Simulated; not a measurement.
## Electronic structure of FGaH2 (GaH2F) in real space

Input file:

```
crystal:
  periodic: [false, false, false]
  atoms:
    - {symbol: Ga, position_ang: [0.064658, 0.107570, -0.000269]}
    - {symbol: H, position_ang: [1.607926, -0.086837, 0.014588]}
    - {symbol: H, position_ang: [-0.831079, 1.379179, -0.019011]}
    - {symbol: F, position_ang: [-0.841515, -1.399911, 0.004681]}
basis:
  gaussian: {orbitals: def2-TZVP, initial_orbitals: start.molden}
hamiltonian: {xc: pbe0, dispersion: d4}
output: {forces: true, orbitals: {seedname: orbitals}}
```

Launched as:

```sh
dft run in.yaml --threads 4 --pin off --events-out ev --progress --plain --max-ram 3916MiB
```

Geometry: PBE0-D4/def2-TZVP.

All numbers below come from RKS PBE0-D4/def2-TZVP.

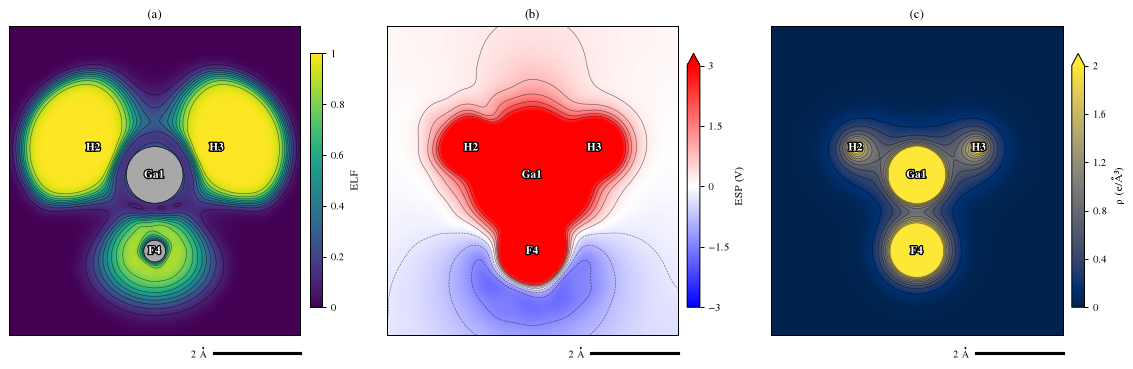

Figure 1. (a) electron localisation function; (b) molecular electrostatic potential; (c) total electron density on the molecular plane. Grey discs cover the atomic cores in the ELF map.

Interpret the plot.

Answer. The plane passes through Ga, H and F nuclei. Ga–F (1.76 Å): ρ is about 0.88 e/Å³ halfway; the ELF peaks at about 0.80 in the valence shell of F, 0.5 Å from its nucleus, and is about 0.20 at the midpoint. Ga–H (1.56 Å): the density is about 1 e/Å³ at the midpoint; the ELF climbs to about 1 towards the hydrogen. The ELF also peaks beside F4, away from the bonds: lone-pair regions. In this plane, outside the dense part of the molecule, the potential is most negative (−1.7 V) near F4.

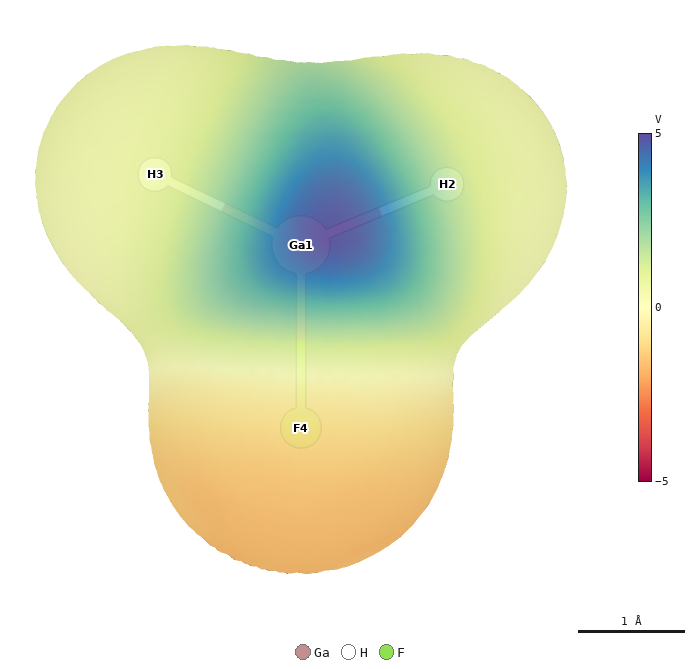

Figure 2. The molecular electrostatic potential painted on the density surface at 0.004 e/bohr³, seen at a tilt; red is negative and blue positive.

Which sites attract a positive test charge, and which a negative one?

Answer. A positive charge is drawn to the negative regions and a negative charge to the positive ones. The most negative region (about −1.7 V) lies over F4, the most positive (about +4.9 V) over Ga1.

The PBE0-D4/def2-TZVP single point behind this (4 atoms in its input) took 0.6 s of wall time on 4 threads of Arm Neoverse V1. The host was shared with other jobs. The program was a development build.
